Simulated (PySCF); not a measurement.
**Run report: C2H5FO2S, NMR shielding calculation**

The run: NMR shielding calculation of C2H5FO2S, SMILES CS(=O)(=O)CF. Method and program: GIAO B97-D/def2-SVPD NMR shielding, non-relativistic, gas phase (PySCF 2.14.0).

The geometry comes from this level: GFN2-xTB. It belongs to a series of runs on one base structure; here: B97-D/def2-SVPD; grid level 1; guess huckel. Figures and captions count atoms from 1; the log counts them from 0 in places.

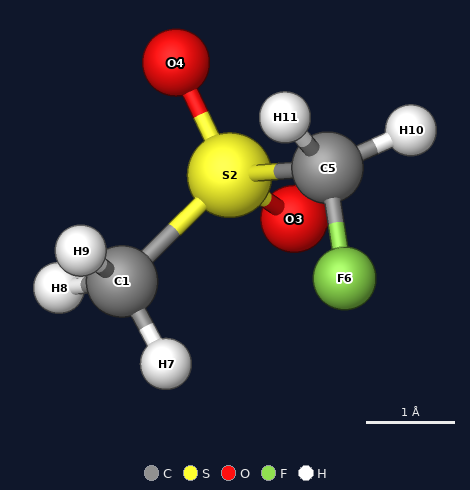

The structure as given in the input (ball-and-stick view, seen at a tilt; atoms are numbered from 1 in the order of the input). Bond lengths as drawn: C–F 1.36 Å, C–H 1.08 to 1.09 Å, C–S 1.81 to 1.85 Å and O–S 1.43 Å.

### Input file
```
{"job": {"kind": "nmr", "xc": "B97-D", "basis": "def2-SVPD", "pop": true, "scf": {"guess": "huckel"}, "grid": 1}, "charge": 0, "multiplicity": 1}
C     -1.431274    -0.238124    -0.122153
S      0.005106     0.750927     0.351352
O      0.057266     1.935712    -0.449770
O      0.044191     0.894958     1.778551
C      1.428585    -0.339312    -0.105278
F      1.145464    -0.894744    -1.310906
H     -1.395647    -0.391846    -1.192738
H     -2.312416     0.326391     0.156292
H     -1.391422    -1.173469     0.420160
H      2.333399     0.261847    -0.190317
H      1.522171    -1.129668     0.638845
```

The first line tells a small driver script what to run in PySCF; the rest is the geometry in Å.

Run on 1 CPU thread, shared host.

Launched with:
```bash
OMP_NUM_THREADS=1 python <driver script> task.json out
```

### Output
```
final grid: 44696 points
cycle   1  E = -711.0307790244  dE =  1.325e+01  |g| = 7.979e+00  |ddm| = 1.176e+01
cycle   2  E = -676.8917962085  dE =  3.414e+01  |g| = 8.851e+00  |ddm| = 6.581e+01
cycle   3  E = -701.0322537338  dE = -2.414e+01  |g| = 7.626e+00  |ddm| = 6.682e+01
cycle   4  E = -724.5804643503  dE = -2.355e+01  |g| = 3.330e+00  |ddm| = 2.001e+01
cycle   5  E = -726.6609838865  dE = -2.081e+00  |g| = 1.476e+00  |ddm| = 4.701e+00
cycle   6  E = -726.9603017043  dE = -2.993e-01  |g| = 8.560e-01  |ddm| = 1.769e+00
cycle   7  E = -727.0789643134  dE = -1.187e-01  |g| = 2.845e-01  |ddm| = 8.244e-01
cycle   8  E = -727.0891165272  dE = -1.015e-02  |g| = 1.954e-01  |ddm| = 3.628e-01
cycle   9  E = -727.0944615399  dE = -5.345e-03  |g| = 1.091e-01  |ddm| = 1.925e-01
cycle  10  E = -727.0965444192  dE = -2.083e-03  |g| = 4.841e-02  |ddm| = 1.309e-01
cycle  11  E = -727.0970833775  dE = -5.390e-04  |g| = 1.363e-02  |ddm| = 6.993e-02
cycle  12  E = -727.0971300352  dE = -4.666e-05  |g| = 2.809e-03  |ddm| = 2.191e-02
cycle  13  E = -727.0971319443  dE = -1.909e-06  |g| = 8.866e-04  |ddm| = 4.744e-03
cycle  14  E = -727.0971321204  dE = -1.761e-07  |g| = 3.129e-04  |ddm| = 1.425e-03
cycle  15  E = -727.0971321393  dE = -1.890e-08  |g| = 1.096e-04  |ddm| = 4.560e-04
cycle  16  E = -727.0971321422  dE = -2.955e-09  |g| = 1.478e-05  |ddm| = 1.619e-04
cycle  17  E = -727.0971321423  dE = -5.116e-11  |g| = 4.943e-06  |ddm| = 2.583e-05
converged SCF energy = -727.0971321423

GIAO shielding tensors (ppm)
atom      isotropic    diamagn.    paramagn.     s11        s22        s33       span
  0 C      149.719     242.720     -93.000    124.579    134.747    189.831     65.252
  1 S      282.961    1050.150    -767.189    152.014    286.740    410.128    258.114
  2 O      139.626     384.738    -245.112     81.409    152.185    185.284    103.875
  3 O      138.849     385.226    -246.377     91.603    110.752    214.190    122.587
  4 C       92.053     228.583    -136.530     73.052     80.475    122.633     49.582
  5 F      403.726     467.406     -63.680    360.003    374.940    476.234    116.231
  6 H       28.785      27.037       1.748     25.561     28.232     32.563      7.001
  7 H       29.323      27.565       1.758     27.346     27.816     32.807      5.462
  8 H       29.471      27.711       1.760     26.678     27.538     34.196      7.519
  9 H       26.829      27.774      -0.945     24.337     26.804     29.346      5.009
 10 H       26.640      28.657      -2.017     23.804     27.401     28.715      4.911
```

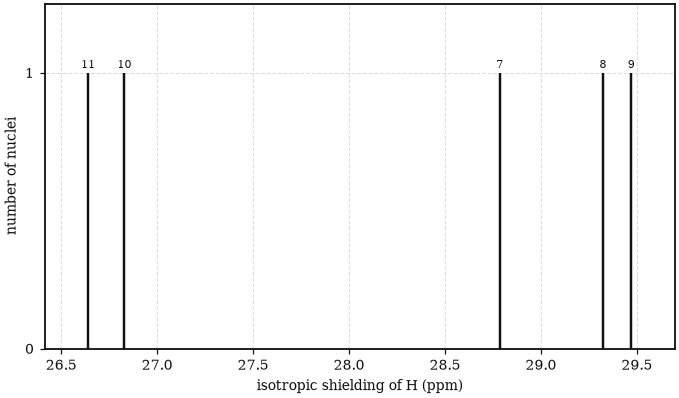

Isotropic shieldings of the hydrogen nuclei in this fixed geometry, labelled by atom number; shielding grows to the right, so chemical shift grows to the left. The least shielded is H11 (26.6 ppm), the most shielded H9 (29.5 ppm).

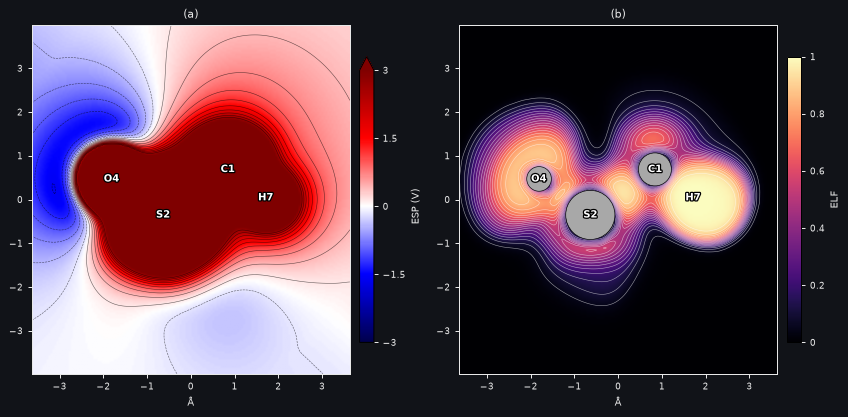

(a) molecular electrostatic potential; (b) electron localisation function on the plane of atoms S2, C1 and H7. Grey discs, where drawn, cover atomic cores. The section cuts through C, S, O and H sites. C–H (1.08 Å): the ELF climbs to about 1 towards the hydrogen, as it does in any bond to H (a covalent bond by its length).

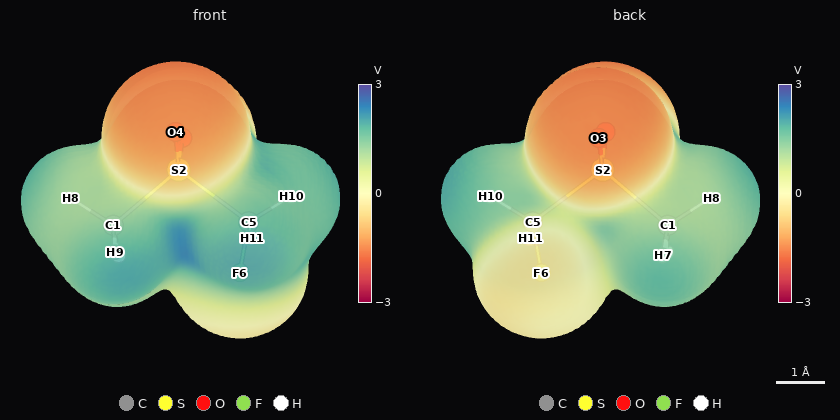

The molecular electrostatic potential painted on the density surface at 0.004 e/bohr³, seen face on and from behind; the colour scale runs from red (negative) to blue (positive). Its dipole moment is 3.45 D.

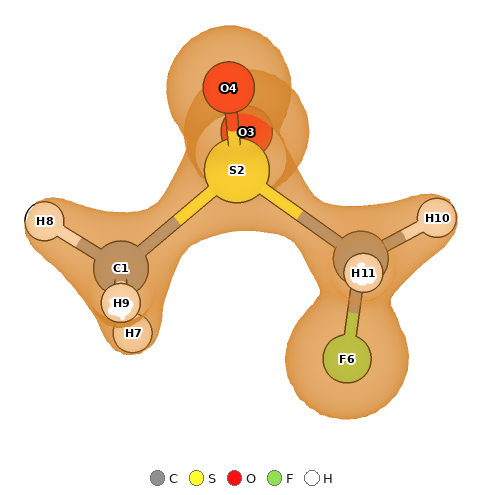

Isosurface of the electron density at 1 e/Å³ (orange), seen face on. At this value the surface is in one piece. On the grid the lowest density along these lines, outside the cores, is 1.7 e/Å³ (C–F, 1.36 Å), 2 e/Å³ (S–O, 1.43 Å), 1.3 e/Å³ (C–S, 1.81 Å) and 1.9 e/Å³ (C–H, 1.08 Å).

### Results in brief

| quantity | value |
| --- | --- |
| outcome | converged |
| total energy | −727.097132 hartree |
| HOMO | −7.22 eV |
| LUMO | −0.71 eV |
| dipole moment | 3.45 D |
| isotropic shielding, C | 92.1 to 149.7 ppm |
| isotropic shielding, S | 283.0 ppm |
| isotropic shielding, O | 138.8 to 139.6 ppm |
| isotropic shielding, F | 403.7 ppm |
| isotropic shielding, H | 26.6 to 29.5 ppm |
| wall time | 20 s |
| peak memory | 0.53 GiB |

Settings chosen away from the usual ones: B97-D/def2-SVPD; grid level 1; guess huckel.

Hardware used: one thread of Arm Neoverse V2. The machine was shared with other jobs.
